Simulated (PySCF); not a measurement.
# CHClI (SMILES Cl[CH]I) at 6 levels

Wanted: a comparison of 6 runs (USVWN5/STO-6G, UMP2/STO-6G, UCCSDT/STO-6G, UCISD/STO-6G, ROCCSD(T)/STO-6G, FCI/STO-6G) of CHClI. 

The results are computed with PySCF 2.14.0.

9 further runs of the same task are left out: 6 that didn't finish, 3 set aside as unsound or not needed.

## 1. The system as given

CHClI has 4 atoms, charge 0, and is taken as a doublet. As SMILES, `Cl[CH]I`. The C2–H4 distance was set to 1.945 Å, away from the relaxed value. At this shape a bond of the SMILES string is far longer than usual.

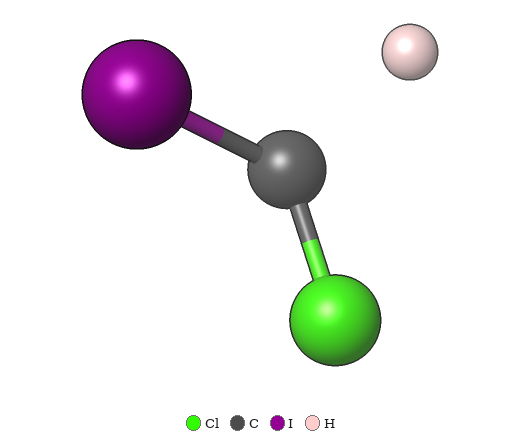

The structure, seen from a chosen angle (chlorine green, carbon dark grey, iodine purple, hydrogen pink).

## 2. The energy at USVWN5/STO-6G (run 1)

input.py reads:

```python
from pyscf import gto, dft

mol = gto.M(
    atom='Cl -2.025667 -0.554769 -0.379556; C -0.484167 -0.447469 0.295344; I 0.446633 -2.086869 1.086444; H 0.631300 1.042400 -0.269500',
    verbose=4,
    max_memory=1860,
    basis='sto-6g',
    spin=1,
)

ks = dft.UKS(mol, xc='svwn')
ks.conv_tol = 1e-10
ks.grids.level = 5
ks.kernel()
if not ks.converged:
    ks = ks.newton().run(ks.mo_coeff, ks.mo_occ)

etot = ks.e_tot
print(f'total energy: {etot:.8f} hartree')
```

Command:

```bash
$ OMP_NUM_THREADS=1 python input.py
```

Output:

```text
PySCF version 2.14.0

[... 108 lines left out ...]
converged SCF energy = -7376.79074694659  <S^2> = 0.77708653  2S+1 = 2.0269056
total energy: -7376.79074695 hartree
```

It took 9.9 s on 1 thread of Arm Neoverse V1, shared host; peak memory 0.17 GiB.

## 3. The energy at UMP2/STO-6G (run 2)

run.py reads:

```python
from pyscf import gto, mp

molecule = gto.M(
    atom='Cl -2.025667 -0.554769 -0.379556; C -0.484167 -0.447469 0.295344; I 0.446633 -2.086869 1.086444; H 0.631300 1.042400 -0.269500',
    charge=0,
    basis='sto-6g',
    max_memory=1860,
    spin=1,
    verbose=3,
)

mf = molecule.UHF()
mf.conv_tol = 1e-10
mf.kernel()
if not mf.converged:
    mf = mf.newton().run(mf.mo_coeff, mf.mo_occ)

pt = mp.MP2(mf, frozen=24).run()
etot = pt.e_tot
print('Final energy', etot)
```

Command:

```bash
$ OMP_NUM_THREADS=1 python run.py
```

Output:

```text
converged SCF energy = -7381.73834575994  <S^2> = 1.392726  2S+1 = 2.5633775
E(UMP2) = -7381.79018066946  E_corr = -0.0518349095169119
E(SCS-UMP2) = -7381.7917819038  E_corr = -0.0534361438580584
Final energy -7381.790180669462
```

Run time: 3.6 s. Hardware: 1 thread of Arm Neoverse V1, shared host; peak memory 0.13 GiB.

Runs 3 to 4 aren't shown in full; the table further down has their settings and results.

## 4. The energy at ROCCSD(T)/STO-6G (run 5)

input.py reads:

```python
from pyscf import gto, cc

mol = gto.M(
    atom=[
    ('Cl', (-2.025667, -0.554769, -0.379556)),
    ('C', (-0.484167, -0.447469, 0.295344)),
    ('I', (0.446633, -2.086869, 1.086444)),
    ('H', (0.631300, 1.042400, -0.269500)),
],
    basis='sto-6g',
    charge=0,
    verbose=3,
    max_memory=1860,
    spin=1,
)

mf = mol.ROHF()
mf.conv_tol = 1e-10
mf.kernel()
if not mf.converged:
    mf = mf.newton().run(mf.mo_coeff, mf.mo_occ)

mycc = cc.CCSD(mf, frozen=24)
mycc.kernel()
e_t = mycc.ccsd_t()
energy = mycc.e_tot + e_t
print('Final energy', energy)
```

Command:

```bash
$ OMP_NUM_THREADS=1 python input.py
```

Output:

```text
converged SCF energy = -7381.6996965959

WARN: RCCSD method does not support ROHF method. ROHF object is converted to UHF object and UCCSD method is called.

E(UCCSD) = -7381.846927079566  E_corr = -0.1472304836647019
UCCSD(T) correction = -0.00356729399571741
Final energy -7381.850494373562
```

It took 4.2 s on 1 thread of Arm Neoverse V1, shared host; peak memory 0.13 GiB.

## 5. The energy at FCI/STO-6G (run 6)

job.py reads:

```python
from pyscf import gto, scf, mcscf

mol = gto.M(
    atom=[
    ('Cl', (-2.025667, -0.554769, -0.379556)),
    ('C', (-0.484167, -0.447469, 0.295344)),
    ('I', (0.446633, -2.086869, 1.086444)),
    ('H', (0.631300, 1.042400, -0.269500)),
],
    max_memory=1860,
    verbose=3,
    spin=1,
    basis='sto-6g',
)

hf = scf.ROHF(mol)
hf.conv_tol = 1e-10
hf.kernel()
if not hf.converged:
    hf = hf.newton().run(hf.mo_coeff, hf.mo_occ)

cas = mcscf.CASCI(hf, hf.mo_coeff.shape[-1] - 24, (mol.nelec[0] - 24, mol.nelec[1] - 24))  # full CI above the frozen core
cas.fix_spin_(ss=0.75)
cas.kernel()
e_tot = cas.e_tot
print('Final energy', e_tot)
```

Command:

```bash
$ OMP_NUM_THREADS=1 python job.py
```

Output:

```text
converged SCF energy = -7381.6996965959
CASCI E = -7381.85153452579  E(CI) = -181.919534753441  S^2 = 0.7500000
Final energy -7381.851534525791
```

Run time: 6 min. Hardware: 1 thread of Arm Neoverse V1, shared host; peak memory 0.67 GiB.

## 6. All runs side by side

```tsv
run	level	integration grid	frozen core orbitals	energy (Eh)	dipole moment (D) of the reference	HOMO energy (eV)	LUMO energy (eV)	wall time
1	USVWN5/STO-6G	5	–	-7376.790747	0.67	-2.33	-0.85	9.9 s
2	UMP2/STO-6G	–	24	-7381.790181	0.69	-7.67	4.75	3.6 s
3	UCCSDT/STO-6G	–	24	-7381.851342	0.69	-7.67	4.75	12 s
4	UCISD/STO-6G	–	24	-7381.827378	0.69	-7.67	4.75	3.6 s
5	ROCCSD(T)/STO-6G	–	24	-7381.850494	1.15	–	–	4.2 s
6	FCI/STO-6G	–	24	-7381.851535	1.15	–	–	6 min
```

## 7. Summary of results

| quantity | value |
| --- | --- |
| run 6: total energy | -7381.85153 Eh |
| run 6: dipole moment (Hartree–Fock density) | 1.15 D |
| run 6: correlation energy (24 core orbitals frozen) | -151.8 mEh |

In words: Against full CI in this basis: UMP2 +61.4 mEh; UCCSDT +0.2 mEh; UCISD +24.2 mEh; ROCCSD(T) +1.0 mEh. In runs 1, 2, 3, 4, 5, 6 the basis is minimal, so the values are rough. In runs 1, 2, 3, 4, 5, 6 relativity is left out where basis or elements ask for it. Spin contamination of the reference: run 2 ⟨S²⟩ = 1.39, run 3 ⟨S²⟩ = 1.39, run 4 ⟨S²⟩ = 1.39. Where it is this large, the reference is a mixture of spin states, and values that rest on it are in doubt. All runs together took 6.5 min, the longest 6 min.
